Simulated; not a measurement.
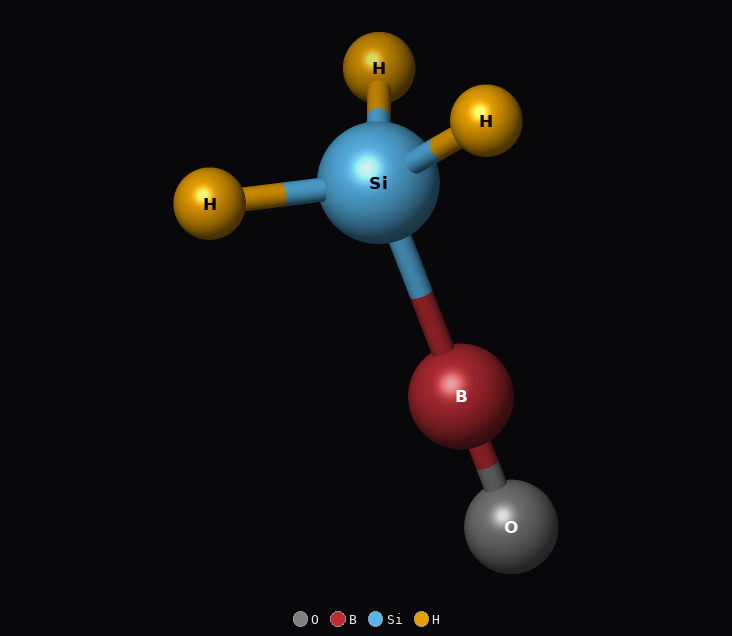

Computed geometry: PBE-D4/def2-SVP optimisation. No frequency run is at hand to confirm it as a minimum. Method: RKS PBE-D4/def2-SVP.

Give the dipole moment at this level.

Answer. 2.75 D.

Time and hardware: the run behind this (6 atoms in its input) needed 4.8 s on 2 threads of Arm Neoverse V2. The host was shared, so the time is rough. The program was a development build.
